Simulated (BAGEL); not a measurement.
# CH3BCl2 (BCl2Me) at HF/def2-SVPD (density fitting with qzvpp-jkfit)

Aim: the energy change on altering one bond length of CH3BCl2 (BCl2Me) at HF/def2-SVPD (density fitting with qzvpp-jkfit), from 2 runs. 

Program for the calculation: BAGEL 1.2.2.

16 further runs of the same task are left out: 16 set aside as unsound or not needed.

**1. The molecule**

CH3BCl2: 7 atoms, total charge 0, spin state singlet. SMILES: `CB(Cl)Cl`. Geometry: relaxed at GFN2-xTB.

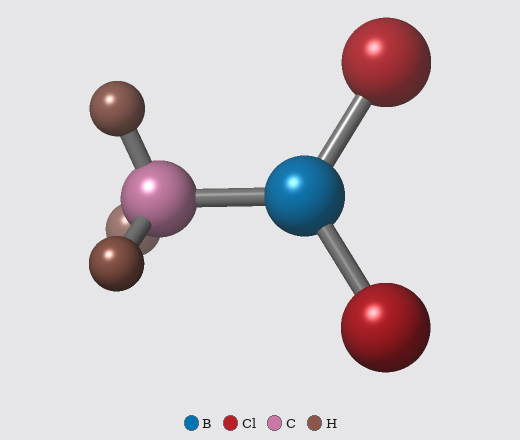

The structure, seen from a chosen angle (boron blue, chlorine red, carbon pink, hydrogen brown).

**2. The energy at HF/def2-SVPD (density fitting with qzvpp-jkfit)**

The input, hf.json:

```json
{ "bagel" : [

{
  "title" : "molecule",
  "basis" : "def2-svpd.json",
  "df_basis" : "qzvpp-jkfit",
  "angstrom" : true,
  "geometry" : [
    { "atom" : "B", "xyz" : [       0.407670,       0.714760,       0.010450 ] },
    { "atom" : "Cl", "xyz" : [       2.127200,       0.742520,       0.021440 ] },
    { "atom" : "Cl", "xyz" : [      -0.425000,       2.216380,      -0.044730 ] },
    { "atom" : "C", "xyz" : [      -0.380800,      -0.655270,       0.017870 ] },
    { "atom" : "H", "xyz" : [      -0.469810,      -1.039470,      -0.998600 ] },
    { "atom" : "H", "xyz" : [      -1.392140,      -0.555210,       0.403330 ] },
    { "atom" : "H", "xyz" : [       0.132870,      -1.423710,       0.590240 ] }
  ]
},

{ "title" : "hf" },

{ "title" : "print", "file" : "orbitals.molden", "orbitals" : true }

]}
```

The basis set def2-SVPD is read from a file made from the Basis Set Exchange's data (not shown).

On the command line:

```
BAGEL_NUM_THREADS=1 BAGEL hf.json > hf.out
```

Output:

```text
* using 1 threads per process

  ===============================================================
  ===============================================================

  *** Geometry ***

  { "atom" : "B", "xyz" : [      0.770385,      1.350701,      0.019748 ] },
  { "atom" : "Cl", "xyz" : [      4.019825,      1.403159,      0.040516 ] },
  { "atom" : "Cl", "xyz" : [     -0.803134,      4.188351,     -0.084527 ] },
  { "atom" : "C", "xyz" : [     -0.719608,     -1.238281,      0.033769 ] },
  { "atom" : "H", "xyz" : [     -0.887812,     -1.964314,     -1.887081 ] },
  { "atom" : "H", "xyz" : [     -2.630763,     -1.049195,      0.762183 ] },
  { "atom" : "H", "xyz" : [      0.251088,     -2.690422,      1.115392 ] },

  Number of auxiliary basis functions:      460

  Since a DF basis is specified, we compute 2- and 3-index integrals:
    o Being stored without compression. Storage requirement is 0.051 GB

  Number of basis functions:      118
  Number of electrons      :       48

    * METHOD: MOLECULE                             0.23

  *** RHF ***

  === Nuclear Repulsion ===
   181.2649745021

      * DIIS with orbital gradients will be used.

  === RHF iteration (def2-svpd.json) ===
      0       -982.95548050          0.01086875           0.11
      1       -983.05906517          0.00458415           0.11
      2       -983.07061787          0.00111717           0.11
      3       -983.07183600          0.00017514           0.11
      4       -983.07186859          0.00005843           0.13
      5       -983.07187242          0.00001724           0.11
      6       -983.07187269          0.00000627           0.11
      7       -983.07187273          0.00000126           0.11
      8       -983.07187273          0.00000035           0.11
      9       -983.07187273          0.00000012           0.11
     10       -983.07187273          0.00000004           0.11
     11       -983.07187273          0.00000001           0.11
     12       -983.07187273          0.00000000           0.11
    * SCF iteration converged.

    * Permanent dipole moment:
           (    0.279182,     0.482444,     0.002812) a.u.

    * METHOD: HF                                   1.67

    * METHOD: PRINT                                0.03

  ===============================================================
```

Wall time 2.2 s (1 thread of Arm Neoverse V2, shared host); peak memory 0.15 GiB.

**3. The distorted shape at the same level**

The input, input.json:

```json
{ "bagel" : [

{
  "title" : "molecule",
  "basis" : "def2-svpd.json",
  "df_basis" : "qzvpp-jkfit",
  "angstrom" : "true",
  "geometry" : [
    { "atom" : "B", "xyz" : [       0.330600,       0.830055,      -0.075427 ] },
    { "atom" : "Cl", "xyz" : [       2.050130,       0.857815,      -0.064437 ] },
    { "atom" : "Cl", "xyz" : [      -0.502070,       2.331675,      -0.130607 ] },
    { "atom" : "C", "xyz" : [      -0.457870,      -0.539975,      -0.068007 ] },
    { "atom" : "H", "xyz" : [      -0.546880,      -0.924175,      -1.084477 ] },
    { "atom" : "H", "xyz" : [      -1.469210,      -0.439915,       0.317453 ] },
    { "atom" : "H", "xyz" : [       0.132870,      -1.423710,       0.590240 ] }
  ]
},

{
  "title" : "hf"
},

{
  "title" : "print",
  "file" : "orbitals.molden",
  "orbitals" : "true"
}

]}
```

The basis set def2-SVPD is read from a file made from the Basis Set Exchange's data (not shown).

On the command line:

```
BAGEL_NUM_THREADS=1 BAGEL input.json > input.out
```

Output:

```text
* using 1 threads per process

  ===============================================================
  ===============================================================

  *** Geometry ***

  { "atom" : "B", "xyz" : [      0.624743,      1.568577,     -0.142536 ] },
  { "atom" : "Cl", "xyz" : [      3.874184,      1.621035,     -0.121768 ] },
  { "atom" : "Cl", "xyz" : [     -0.948775,      4.406227,     -0.246811 ] },
  { "atom" : "C", "xyz" : [     -0.865249,     -1.020405,     -0.128515 ] },
  { "atom" : "H", "xyz" : [     -1.033453,     -1.746438,     -2.049365 ] },
  { "atom" : "H", "xyz" : [     -2.776405,     -0.831319,      0.599899 ] },
  { "atom" : "H", "xyz" : [      0.251088,     -2.690422,      1.115392 ] },

  Number of auxiliary basis functions:      460

  Since a DF basis is specified, we compute 2- and 3-index integrals:
    o Being stored without compression. Storage requirement is 0.051 GB

  Number of basis functions:      118
  Number of electrons      :       48

    * METHOD: MOLECULE                             0.23

  *** RHF ***

  === Nuclear Repulsion ===
   180.6400289565

      * DIIS with orbital gradients will be used.

  === RHF iteration (def2-svpd.json) ===
      0       -982.94500272          0.01044863           0.11
      1       -983.04630196          0.00451820           0.11
      2       -983.05794299          0.00114010           0.11
      3       -983.05922909          0.00019927           0.11
      4       -983.05927041          0.00006813           0.13
      5       -983.05927528          0.00002037           0.11
      6       -983.05927568          0.00000687           0.11
      7       -983.05927573          0.00000135           0.11
      8       -983.05927574          0.00000044           0.11
      9       -983.05927574          0.00000017           0.11
     10       -983.05927574          0.00000005           0.11
     11       -983.05927574          0.00000002           0.11
     12       -983.05927574          0.00000001           0.11
    * SCF iteration converged.

    * Permanent dipole moment:
           (    0.298672,     0.449201,     0.022968) a.u.

    * METHOD: HF                                   1.69

    * METHOD: PRINT                                0.03

  ===============================================================
```

It took 2.2 s on 1 thread of Arm Neoverse V2, shared host; peak memory 0.15 GiB.

**4. What came out**

At HF/def2-SVPD (density fitting with qzvpp-jkfit):

```
                                                         quantity          value
                                        first shape: total energy  -983.07187 Eh
                                       first shape: dipole moment         1.42 D
                                         first shape: HOMO energy      -12.36 eV
                                         first shape: LUMO energy        1.61 eV
                                       first shape: HOMO–LUMO gap       13.97 eV
                                    distorted shape: total energy  -983.05928 Eh
                                   distorted shape: dipole moment         1.37 D
                                     distorted shape: HOMO energy      -12.34 eV
                                     distorted shape: LUMO energy        1.60 eV
                                   distorted shape: HOMO–LUMO gap       13.94 eV
energy change with the C4–H7 bond stretched from 1.087 to 1.250 Å       0.343 eV
```

In words: With the C4–H7 bond stretched from 1.087 to 1.250 Å the energy rises by 0.34 eV (33.1 kJ/mol). The first shape isn't relaxed at this level, so the change isn't measured from a minimum.
